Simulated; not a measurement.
# States layer by layer in CO/Mo(110)

The density of states of CO/Mo(110), projected onto the atoms of each layer (RPBE, 6 × 6 k-points in the plane). Symbols along the top name the layers, the dashed line is the Fermi level. The brightest or darkest 1 % of values share one colour.

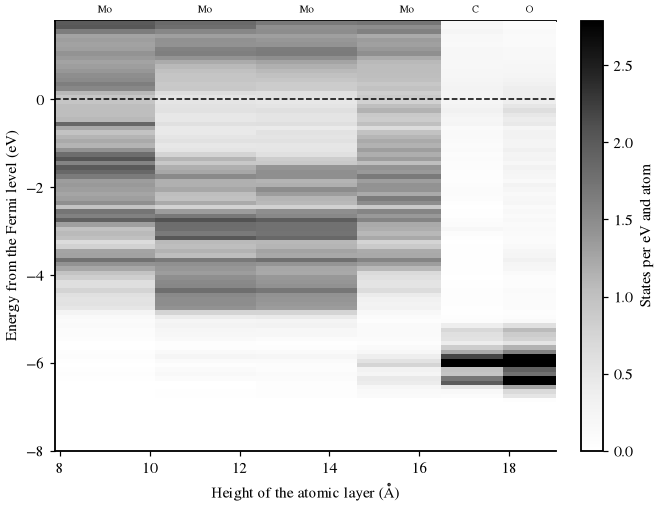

The filled O states in this window gather around −6.1 eV: 70 % of them lie within 0.75 eV of it. Within 1 eV of the Fermi level the Mo layer at 9.0 Å has the most states, 1.25 per eV and atom, and the C layer at 17.3 Å the fewest, 0.22. There is one CO to 14.0 Å² of surface. CO sits on the upper face alone. The lower face is bare. Only some of the empty bands were computed, so the map stops below the last of them and may lack states near its top.

The run (relaxation of atoms and DOS, RPBE, Mo8CO, 20 atoms, k-mesh 6×6×1, cutoff 420 eV) took 2.5 min on 4 threads of Intel Xeon 6975P-C (Granite Rapids), shared host.
